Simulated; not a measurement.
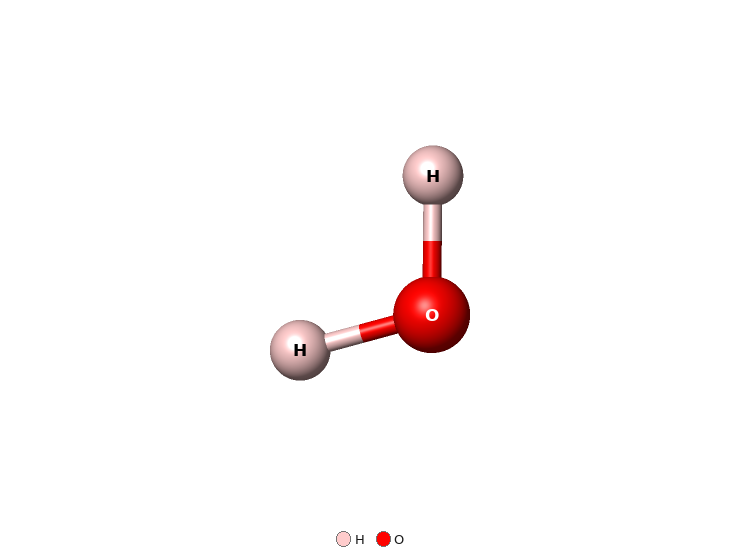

Harmonic vibrations computed with RKS PBE0-D4/def2-TZVP at a stationary point of the same level.

How many imaginary frequencies does it have?

Answer. A minimum: no imaginary frequency, and the lowest mode lies at 1622 cm⁻¹.

List the wavenumbers.

Answer. 3 modes: 1622, 3852, 3960 cm⁻¹.

Run time: the PBE0-D4/def2-TZVP vibrational analysis behind this (3 atoms in its input) took 1.1 s on 4 threads (processor not recorded). The program was a development build.
